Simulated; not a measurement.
# BeW3N: from a guess to a relaxed structure, part 2 of 2

The task: take a trial cell of BeW3N to zero force and stress.

DFT PBE, scalar-relativistic, plane waves, PAW. The steps go on from the part before.

### 4 Final relaxation

The end of the coarse run is made exact in the group found at a tolerance of 0.06 Å and reduced to its primitive cell.

input.yaml reads:

```yaml
crystal:
  lattice:
    - [4.1780430933, 0.0, 0.0]
    - [0.0, 4.1780430933, 0.0]
    - [0.0, 0.0, 4.1780430933]
  atoms:
    - { symbol: Be, position: [0.5, 0.5, 0.5] }
    - { symbol: W, position: [0.5, 0.5, 0.0] }
    - { symbol: W, position: [0.0, 0.5, 0.5] }
    - { symbol: W, position: [0.5, 0.0, 0.5] }
    - { symbol: "N", position: [0.0, 0.0, 0.0] }
basis:
  ecutwfc: 420
kpoints:
  mp_grid: { grid: [10, 10, 10] }
hamiltonian:
  xc: pbe
scf:
  occupations: { method: gaussian, width: 0.1 }
output:
  forces: true
  stress: true
  eigenvalues: true
  write_density: true
  write_potential: true
  elf: true
  volumetric_format: npy
relax:
  adjacent_minimum: "off"
  f_tol: 0.01
  max_steps: 80
  cell: { stress_tol: 0.05 }
```

Started as:

```bash
$ dft run input.yaml --threads 1 --pin off --max-ram 2048MiB --backend cpu --events-out ev --progress --plain --runs-dir out
```

The program printed, cut to the lines that bear on the results:

```text
Warning: RAYON_NUM_THREADS=1 ignored (pool sized by the plan → 1); use --threads N
[...]
Pseudopotentials: kind: paw
Pseudopotential: Be, paw, valence charge 2, recommended cutoff 420 eV (normal), Be.paw
Pseudopotential: W, paw, valence charge 14, recommended cutoff 420 eV (normal), W.paw
Pseudopotential: N, paw, valence charge 5, recommended cutoff 420 eV (normal), N.paw
Functional definition: PBE
[...]
Crystal: 5 atoms, lattice volume = 72.932 Å³
Basis set: ecut = 420 eV, 1365 PW (Γ), exchange–correlation on 60×60×60 points (8 copies of the dense FFT grid, shifted against one another)
Bands: 30, of which v1, the nominal top of the filled ones, is band 25 counted from 1 (24 counted from 0)
Symmetry: 48 space group operations
Space group: Pm-3m (ITA 221), of the structure as read, at distance tolerance 4.2e-5 Å
k-points: 56 of 1000
[...]
--- Stress (GPa, compression-positive) ---
        0.001600       0.000000      -0.000000
        0.000000       0.001600       0.000000
       -0.000000       0.000000       0.001600
  P = ⅓ Tr σ = 0.0016 GPa (0.016 kbar)
--- Band table (eV; the first three rows and the last of 56) ---
[...]
--- Relaxed structure (3 steps of the walk, 3 accepted, 1 SCFs on fresh bases) ---
  F+E_penalty+E_count = -31620.80572340 eV   max|allowed force component| = 8.257e-30 eV/Å   (the final SCF, on the basis selected at the relaxed cell)
  cell:  # Å, volume = 73.0548 Å³
    - [4.180385353108576, -1.925929944387236e-34, 0.0]
    - [-1.925929944387236e-34, 4.180385353108576, 0.0]
    - [-3.209883240645393e-35, 0.0, 4.180385353108576]
  atoms:
    - { symbol: Be, position: [0.5, 0.5, 0.5] }
    - { symbol: W, position: [0.5, 0.5, -6.902464644342537e-38] }
    - { symbol: W, position: [5.161843126922599e-37, 0.5, 0.5] }
    - { symbol: W, position: [0.5, -3.90139305903293e-38, 0.5] }
    - { symbol: N, position: [-2.845015862752973e-36, -9.00321478614883e-39, 1.7106108031844162e-37] }
```

Run time: 19 s. Hardware: 1 thread of Intel Xeon Platinum 8488C (Sapphire Rapids), shared host; peak memory 0.48 GiB.

The steps of the relaxation:

```
step  E - E(step 1) (eV/cell)  largest force component (eV/Å)  pressure (GPa)  volume (Å³)
   1                   0.0000                          0.0000            0.31        72.93
   2                   0.0001                          0.0000           -0.17        73.12
   3                   0.0000                          0.0000            0.00        73.05
   4                  -0.0001                          0.0000            0.00        73.05
```

Step 1 is the start. Step 4 repeats the geometry before it on a plane-wave basis chosen anew for that cell, so its energy need not be comparable with the rows above.

|  | before | after | change |
| --- | --- | --- | --- |
| a (Å) | 4.178 | 4.180 | +0.1 % |
| b (Å) | 4.178 | 4.180 | +0.1 % |
| c (Å) | 4.178 | 4.180 | +0.1 % |
| volume (Å³/atom) | 14.59 | 14.61 | +0.2 % |
| shortest distance (Å) | 2.089 | 2.090 | +0.1 % |
| space group (0.01 Å) | Pm-3m | Pm-3m | same |

Forces and stress were held to the start's 48 operations: a distortion of lower symmetry was not tested.

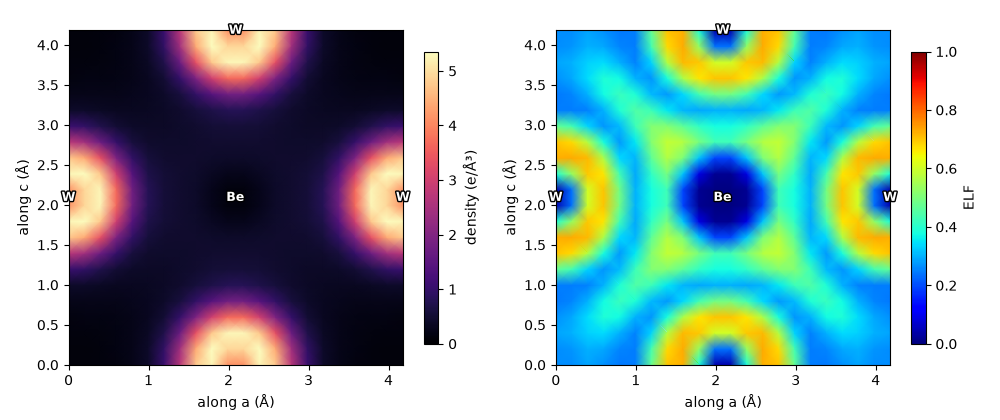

Density (left) and ELF (right) in a lattice plane of the grid's cell (edges 4.18 and 4.18 Å, at 0.500 of the third edge), which holds Be and W. Only atoms in the plane are labelled. Both are smooth fields of the valence electrons: close to the nuclei they are not physical.

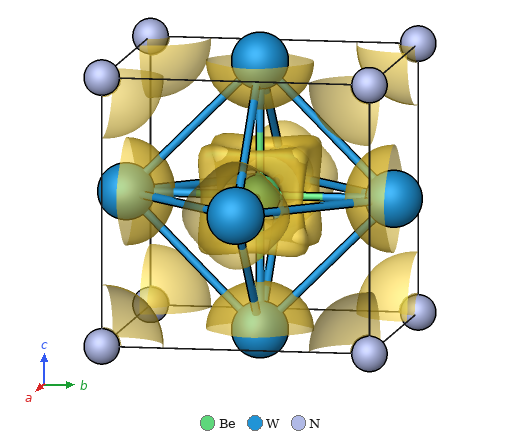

Surface of ELF = 0.56, drawn in one cell.

Maxima of ELF outside the ion cores: 0.83 in the shell around N, 0.6 Å from N; 0.62 beside Be, off the lines to its neighbours, 0.9 Å from Be.

### 5 Results

This closing draws on all 2 parts. Changes of volume or cell count from the first structure of part 1.

```
                                                              quantity                                                                      value
                                symmetry at the end (tolerance 0.05 Å)                                                space group Pm-3m (No. 221)
                                                     conventional cell  a = 4.180 Å, b = 4.180 Å, c = 4.180 Å, α = 90.00°, β = 90.00°, γ = 90.00°
                                                                volume                                                              14.61 Å³/atom
energy over the elements (uncorrected; H, N, O, F and Cl as molecules)                                                              +2.09 eV/atom
                                                       gap on the mesh                                                               none (metal)
```

**Reading.** The space group Pm-3m (No. 221) is kept, and the volume per atom grows by 29.8 % from the first guess. With a positive formation energy it can't be a ground state. No finished test with a distortion of lower symmetry is shown, so the end may be a saddle point. The runs treat W without spin-orbit coupling. Spin polarisation is off in the runs that give these values; a magnetic solution could lie lower.
